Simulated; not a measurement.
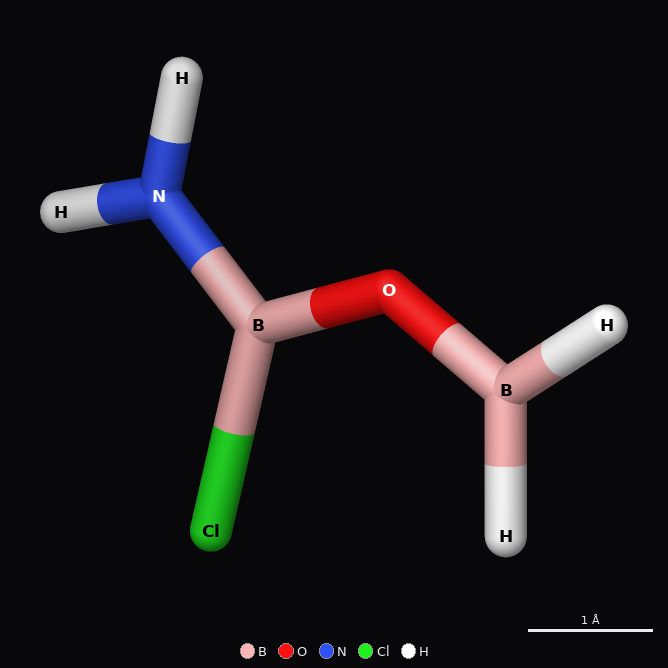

Starting geometry of the run.

Input:

```yaml
crystal:
  periodic: [false, false, false]
  atoms:
    - {symbol: B, position_ang: [0.274120, 1.769958, -0.615920]}
    - {symbol: O, position_ang: [0.413342, 0.638869, 0.115548]}
    - {symbol: B, position_ang: [-0.214905, -0.582360, 0.019122]}
    - {symbol: N, position_ang: [0.104462, -1.571299, 0.940174]}
    - {symbol: Cl, position_ang: [-1.412075, -0.926312, -1.244827]}
    - {symbol: H, position_ang: [-0.508724, 1.823092, -1.520118]}
    - {symbol: H, position_ang: [0.966959, 2.697204, -0.309218]}
    - {symbol: H, position_ang: [0.778284, -1.411752, 1.668996]}
    - {symbol: H, position_ang: [-0.312961, -2.483600, 0.929143]}
basis:
  gaussian: {orbitals: def2-SVP}
hamiltonian: {xc: {name: BLYP}, dispersion: d4}
md: {timestep: 1 fs, n_steps: 30, ensemble: nve, temperature: 1500, initial_velocities: maxwell_boltzmann, seed: 134}
```

Command:

```sh
dft run in.yaml --threads 2 --pin off --events-out ev --progress --plain --max-ram 4352MiB
```

Output (its end):

```
mean field -17471.80073238 eV, -642.0768341031 hartree, gradient 2.2e-5 eV, S^2 0.000000; 1 other end points of the search recorded, 0 dependent functions left out
the calculation of the forces begins
reference -17471.80107755 eV, -642.0768467879 hartree; 23, 23 occupied and 71, 71 virtual orbitals, 1050 factors
md step    30: t =    30.00 fs  T =   787.1 K  F+E_penalty+E_count = -17472.18181418 eV  E_kin = 0.712173 eV  conserved = -17471.46964097 eV  (29 SCF iters, 7 dispersion substeps)
Total energy: -17472.18215935 eV, -642.0908512858 hartree
Atom 0 at     0.364100     1.928758    -0.555351 Å, force     0.593565    -0.262124    -0.491085 eV/Å
Atom 1 at     0.295059     0.727502     0.015356 Å, force    -0.426055    -1.437737     1.303152 eV/Å
Atom 2 at    -0.203835    -0.539886     0.110756 Å, force    -0.323139    -0.738019    -0.931563 eV/Å
Atom 3 at     0.095213    -1.672082     0.938503 Å, force     0.882798     4.267297    -2.381720 eV/Å
Atom 4 at    -1.387347    -0.995582    -1.248866 Å, force     0.115905     0.263075     0.346461 eV/Å
Atom 5 at    -0.303089     2.858416    -0.382259 Å, force    -1.215718     0.825262     0.776487 eV/Å
Atom 6 at     1.207148     2.066344    -1.341852 Å, force     1.178716     0.169723    -0.972601 eV/Å
Atom 7 at     0.629678    -1.673974     1.737475 Å, force     1.779968     0.117218     2.566624 eV/Å
Atom 8 at    -0.557626    -2.354512     0.878681 Å, force    -2.586040    -3.204695    -0.215754 eV/Å
Dipole moment:     0.139259    -0.231717     0.526497 e Å
```

The run converged.

Run time: the run behind this (9 atoms in its input) took 37 s of wall time on 2 threads of Arm Neoverse V2. The host was shared, so the time is rough. The program was a development build.
